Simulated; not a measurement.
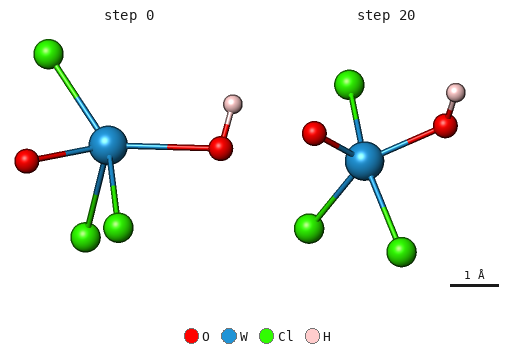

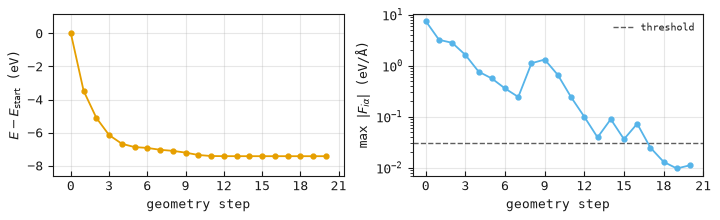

First and last geometry of a relaxation of WHO₂Cl₃ (coarse preliminary run), with the history of the run. Style: ball-and-stick. Shown from a free direction.

The start comes from a force field.

Computed with RKS PBE-D4/def2-SVP.

The input:
```yaml
crystal:
  periodic: [false, false, false]
  atoms:
    - {symbol: O, position_ang: [-2.087000, 0.232600, -0.090200]}
    - {symbol: W, position_ang: [-0.081300, 0.386300, 0.094600]}
    - {symbol: O, position_ang: [1.768400, -1.232600, 0.300000]}
    - {symbol: Cl, position_ang: [-1.011500, -2.068800, -1.056200]}
    - {symbol: Cl, position_ang: [0.099500, 1.539700, -2.208300]}
    - {symbol: Cl, position_ang: [-0.816100, 1.943400, 1.758200]}
    - {symbol: H, position_ang: [2.189200, -0.868500, 1.156200]}
basis:
  gaussian: {orbitals: def2-SVP}
hamiltonian: {xc: pbe, dispersion: d4}
relax: {f_tol: 0.03, max_steps: 200}
```

Command:
```bash
dft run in.yaml --threads 4 --pin off --events-out ev --progress --plain --max-ram 11315MiB
```

Read the history and describe the run.

Answer. It converged. The atom that moves furthest after the best rigid fit is Cl6 (1.40 Å). Largest moves by element: Cl 1.40 Å, H 1.13 Å, O 0.97 Å, W 0.40 Å. Some distances before and after: W2–O3 2.467 → 1.891 Å, W2–Cl4 2.867 → 2.334 Å, O1–W2 2.020 → 1.697 Å, W2–Cl5 2.582 → 2.326 Å. Among the angles between lasting bonds that change: O3–W2–Cl6 126.8° → 87.5°, O1–W2–Cl4 64.9° → 100.6°, O3–W2–Cl5 108.4° → 142.4°. After 20 geometry steps the energy has fallen by 7.424 eV. Largest force component: 7.5 eV/Å at the start, 0.011 eV/Å at the end. Cost: 46 s on 4 threads of Arm Neoverse V1 (shared host).
